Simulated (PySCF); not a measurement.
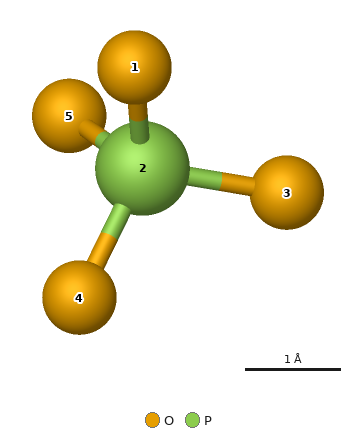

The structure as given in the input (ball-and-stick view, seen at a tilt; atoms are numbered from 1 in the order of the input).

# PO4 (charge −3): core-level calculation

- system: PO4, charge −3, SMILES O=P([O-])([O-])[O-]
- method: delta-SCF UKS SCAN, pcX-2 on the ionised atom, pcseg-1 elsewhere, spin-free X2C (PySCF 2.14.0)

Figures and captions count atoms from 1; the log counts them from 0 in places.

### The input
```
{"job": {"kind": "xps"}, "charge": -3, "multiplicity": 1}
O      0.211181    -0.394467     1.516715
P      0.001680     0.000625    -0.003499
O     -0.832178     1.345316    -0.089628
O      1.412426     0.208625    -0.694297
O     -0.784487    -1.157248    -0.746478
```

The first line tells a small driver script what to run in PySCF; the rest is the geometry in Å.

Machine: 1 CPU thread, shared host.

Run as:
```bash
OMP_NUM_THREADS=1 python <driver script> task.json out
```

### Output
```
ground state, core basis on atom 0 (O), 105 functions
  cycle   1  E = -642.18569731  |g| = 1.65e+00
  cycle   2  E = -641.25492716  |g| = 2.76e+00
  cycle   3  E = -642.69850159  |g| = 2.64e-01
  cycle   4  E = -642.70670408  |g| = 1.67e-01
  cycle   5  E = -642.71121484  |g| = 4.29e-02
  cycle   6  E = -642.71157916  |g| = 9.07e-03
  cycle   7  E = -642.71159593  |g| = 9.89e-04
  cycle   8  E = -642.71159695  |g| = 6.76e-04
  cycle   9  E = -642.71159602  |g| = 1.64e-04
  E(ground) = -642.75163130 Eh
hole in O 1s of atom 0
  cycle   1  E = -622.82189661  |g| = 2.23e+00
  cycle   2  E = -622.13950479  |g| = 2.36e+00
  cycle   3  E = -623.50547846  |g| = 6.46e-01
  cycle   4  E = -623.56846098  |g| = 4.82e-01
  cycle   5  E = -623.65510568  |g| = 4.56e-02
  cycle   6  E = -623.65580947  |g| = 1.31e-02
  cycle   7  E = -623.65587970  |g| = 3.05e-03
  cycle   8  E = -623.65588375  |g| = 1.06e-03
  cycle   9  E = -623.65588376  |g| = 1.40e-03
  cycle  10  E = -623.65588414  |g| = 1.23e-04
  E(ion) = -623.69795454 Eh   <S^2> = 0.7642   hole on atom = 1.000   binding energy = 518.477 eV
ground state, core basis on atom 1 (P), 116 functions
  cycle   1  E = -642.83018005  |g| = 3.53e-01
  cycle   2  E = -642.82936760  |g| = 1.10e-01
  cycle   3  E = -642.82720725  |g| = 1.48e-01
  cycle   4  E = -642.83119496  |g| = 3.44e-02
  cycle   5  E = -642.83141473  |g| = 2.56e-03
  cycle   6  E = -642.83141447  |g| = 4.10e-04
  E(ground) = -642.83805740 Eh
hole in P 1s of atom 1
  cycle   1  E = -563.27257767  |g| = 4.72e+00
  cycle   2  E = -562.85637383  |g| = 2.63e+00
  cycle   3  E = -563.30152855  |g| = 1.58e+00
  cycle   4  E = -564.33013649  |g| = 3.78e-01
  cycle   5  E = -564.37390003  |g| = 1.14e-01
  cycle   6  E = -564.37912409  |g| = 1.84e-02
  cycle   7  E = -564.37919386  |g| = 8.76e-03
  cycle   8  E = -564.37920285  |g| = 7.35e-03
  cycle   9  E = -564.37922396  |g| = 1.66e-04
  cycle  10  E = -564.37922463  |g| = 3.91e-05
  E(ion) = -564.39182014 Eh   <S^2> = 0.7514   hole on atom = 1.000   binding energy = 2134.631 eV
hole in P 2p of atom 1
  cycle   1  E = -638.02708234  |g| = 1.41e+00
  cycle   2  E = -637.49319626  |g| = 1.70e+00
  cycle   3  E = -638.24928179  |g| = 6.02e-01
  cycle   4  E = -638.38501354  |g| = 1.27e-01
  cycle   5  E = -638.38988079  |g| = 3.82e-02
  cycle   6  E = -638.39044878  |g| = 8.22e-03
  cycle   7  E = -638.39042000  |g| = 1.19e-02
  cycle   8  E = -638.39047692  |g| = 9.14e-04
  cycle   9  E = -638.39047671  |g| = 1.32e-04
  E(ion) = -638.41227873 Eh   <S^2> = 0.7527   hole on atom = 1.002   binding energy = 120.432 eV
  2p3/2 = 120.138 eV   2p1/2 = 121.028 eV
```

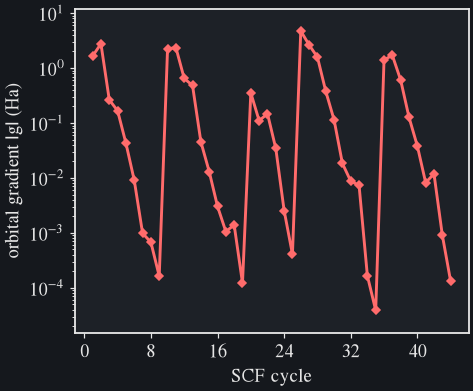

Convergence of the self-consistent field: orbital gradient |g| against the SCF cycle. All cycles printed in the log are drawn one after another.

### Summary

```json
{"quantity": "outcome", "value": "converged"}
{"quantity": "wall time", "value": "5.4 s"}
{"quantity": "peak memory", "value": "0.47 GiB"}
```
